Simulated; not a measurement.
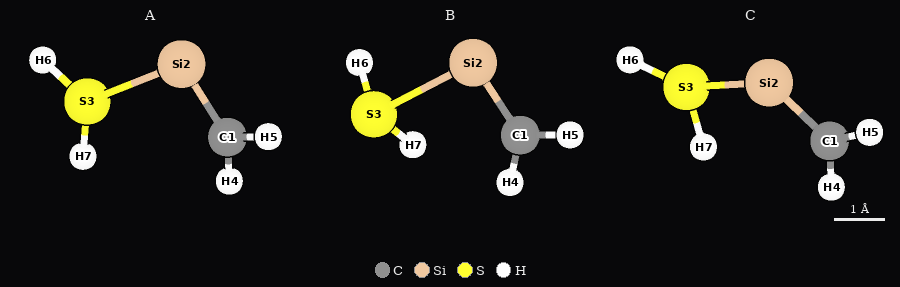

3 geometries from one relaxation of CH4SSi, in shuffled order. The picture is a ball-and-stick view, seen at a tilt.

It is one of the separated reactants of a reaction.

Computed with an electronic-structure code, RKS PBE-D4/def2-SVP. Settings: force threshold 0.03 eV/Å; at most 250 steps.

Order the frames from highest to lowest energy.

Answer. C, A, B. They are steps 0, 4, 15, at +2.719 eV, +0.376 eV relative to the last. The atom that moves furthest after the best rigid fit is S3 (0.67 Å). Largest moves by element: S 0.67 Å, H 0.60 Å, Si 0.53 Å, C 0.23 Å. Among the contacts that change: Si2–S3 2.110 → 2.620 Å, C1–Si2 1.694 → 1.749 Å, C1–H4 1.082 → 1.105 Å, S3–H7 1.345 → 1.364 Å. Bond angles that change, for instance: Si2–S3–H6 150.8° → 100.3°, C1–Si2–S3 126.9° → 90.7°, H6–S3–H7 115.6° → 92.3°. After 13 accepted moves (15 points after the start) the energy has fallen by 2.719 eV. The largest force component goes from 5.3 to 0.026 eV/Å. The line search rejected the trial steps at points 8, 13 of the run. Cost: 18 s on 2 threads of Arm Neoverse V1, on a shared host.
